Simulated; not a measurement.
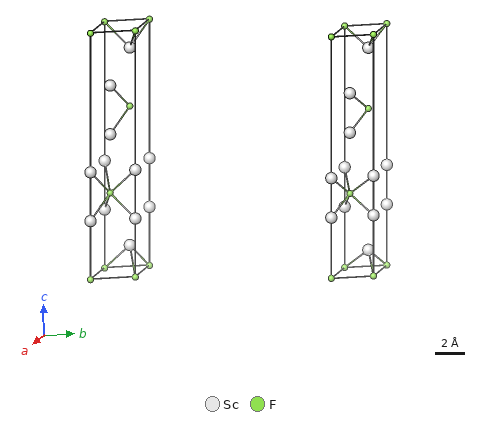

Two geometries of a crystal of Sc$_{2}$F (built on the 3R molybdenite_160 type) (coarse preliminary run), drawn at one scale. One is the start of a relaxation, the other its converged end. The picture is a ball-and-stick view of the conventional cell (3 times the calculation's cell), seen slightly off an axis. Lengths and directions refer to the drawn axes.

Level of theory: DFT PBE, scalar-relativistic, plane waves, PAW. (plane-wave cutoff 420 eV; k-point mesh 6 × 6 × 6; occupations gaussian; smearing width 0.1 eV; no spin polarisation; cell and atoms relaxed; force threshold 0.04 eV/Å; at most 70 steps)

> Which of the two is the end point?

The left one is the relaxed one. Case: 3R molybdenite type (R3m, No. 160). The energy falls by 1.189 eV per cell of the calculation in 6 accepted moves (8 points after the start). The largest force component goes from 3 to 0.017 eV/Å. The pressure goes from 14.64 to 0.14 GPa. The SCF was repeated twice at an unchanged geometry on a basis and grid sized afresh for the cell, which shifted the energy by 25.6 meV per cell of the calculation at most. A Sc atom moves most relative to the cell: 0.33 Å along +c. Largest moves by element: Sc 0.33 Å, F 0.04 Å. The drawn cell changes as follows: a = b 3.015 → 3.204 Å (+6.3 %), c 17.513 → 17.859 Å (+2.0 %); the volume changes by +15.2 %. Some distances before and after: Sc–Sc 2.863 → 3.535 Å, Sc–Sc 3.446 → 3.044 Å, F–Sc 2.254 → 2.603 Å, F–Sc 2.254 → 2.515 Å. Among the angles between lasting bonds that change: Sc–F–Sc 78.9° → 87.4°, Sc–F–Sc 84.0° → 76.0°, F–Sc–F 84.0° → 76.0°. The space group stays R3m (No. 160).

Run time: the PBE cell relaxation behind this (3 atoms in its input) took 15 s on one thread of Intel Xeon 6975P-C (Granite Rapids), with a peak memory of 0.39 GiB. Launch command: `dft run input.yaml --threads 1 --pin off --max-ram 2560MiB --backend cpu --events-out ev --progress --plain --runs-dir out`. The host was shared, so the time is rough. The program was a development build.
